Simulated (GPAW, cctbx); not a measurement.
# What bonds do to a routine refinement of TiAs

TiAs, hexagonal, space group P6₃/mmc (No. 194), with a = 3.663 Å and c = 6.124 Å. X-ray intensities were simulated from a PBE density from GPAW (a 450 eV cutoff and 7 × 7 × 4 k-points), with known thermal motion and noise (60,000 counts for the strongest reflection, and 0.5 % on top), and then refined in cctbx with spherical atoms, as is usual. The goodness of fit tells how far the misfit exceeds the noise, for three ranges of the data; d is the spacing of the reflecting planes.

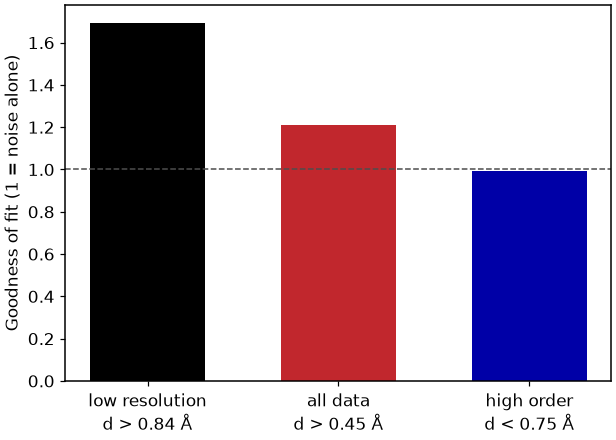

With the low-resolution data alone the goodness of fit is 1.7, with the high-order data 1.0. Electrons moved by bonding scatter mostly to low angles, and spherical atoms can't follow them there. In all three fits the displacement parameters stay within 5 % or three standard uncertainties of the true ones.

| data | unique reflections | goodness of fit | R1 (%) |
| --- | --- | --- | --- |
| low resolution | 38 | 1.70 | 0.27 |
| all data | 185 | 1.21 | 0.32 |
| high order | 137 | 0.99 | 0.35 |

Wall times of the underlying runs (TiAs), on shared hosts:

| program | run | level | atoms | k-mesh | cutoff | hardware | runs | wall time |
| --- | --- | --- | --- | --- | --- | --- | --- | --- |
| GPAW | SCF and density | PBE | 4 | 7×7×4 | 450 eV | 4 MPI ranks of Arm Neoverse V2 | 1 | 8.6 s |
| cctbx | simulated reflections | – | – | – | – | 1 thread of Arm Neoverse V2 | 1 | 0.24 s |
| cctbx | refinement | – | – | – | – | 1 thread of Arm Neoverse V2 | 3 | 0.44 to 0.53 s each |

Each time is that of one step. Some steps read the files of earlier runs, which need not all be listed here.
